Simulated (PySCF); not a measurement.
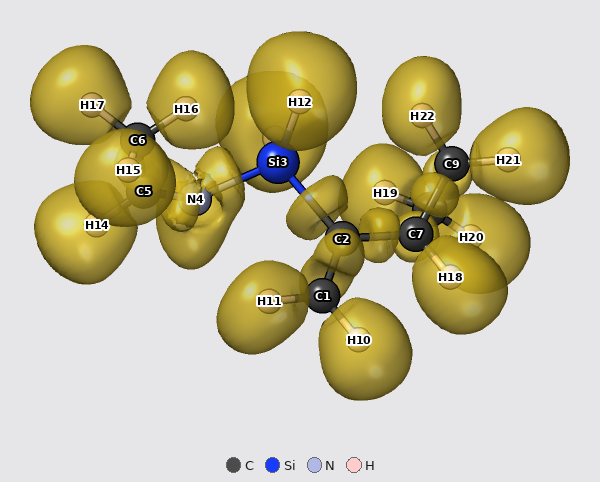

Figure. C7H13NSi (SMILES C=C([SiH2]/N=C\C)C1CC1). Isosurface of the electron localisation function at 0.75 (yellow), seen at a tilt. Only the valence region is drawn (cores and ρ < 0.01 e/Å³ removed).

Geometry: GFN2-xTB.

These are results of PySCF 2.14.0, PBE0/pcSseg-1, SCF density, gas phase, non-relativistic, not measurements.

```xyz
22

C     0.2566   -1.9983    0.0658
C     0.7723   -0.7742    0.0009
Si   -0.3285    0.7271   -0.3280
N    -1.7291    0.0866   -1.0834
C    -2.9459    0.0078   -0.8179
C    -3.6595    0.5142    0.3916
C     2.2198   -0.5837    0.2125
C     3.0240    0.3183   -0.6870
C     2.7869    0.7077    0.7338
H     0.8624   -2.8700    0.2701
H    -0.7918   -2.1795   -0.0980
H    -0.4761    1.4835    0.9327
H     0.1780    1.6293   -1.3647
H    -3.5896   -0.4904   -1.5490
H    -4.1582   -0.3143    0.8929
H    -2.9654    0.9916    1.0762
H    -4.4258    1.2268    0.0893
H     2.7299   -1.4864    0.5368
H     2.5000    0.8594   -1.4583
H     4.0114   -0.0090   -0.9773
H     3.6120    0.6521    1.4287
H     2.1064    1.5206    0.9297
```

What do the ELF domains correspond to?

At this value the surface marks out six regions between bonded C–C atoms (shared pairs), one region between bonded C–Si atoms (shared pairs), 13 regions around hydrogen nuclei and one region on N in which the atom's valence shell and bonds are merged.

Values along some short contacts:
C–N (1.25 Å): the ELF peaks at about 0.90 between the atoms (a short, multiple covalent bond). C–C (1.33 Å): the ELF peaks at about 0.95 between the atoms (a multiple bond).

The PBE0/pcSseg-1 NMR shielding run behind this (22 atoms in its input) took 2.4 min of wall time on one thread of Intel Xeon at 2.5 GHz, with a peak memory of 1.1 GiB. The host was shared, so the time is rough.
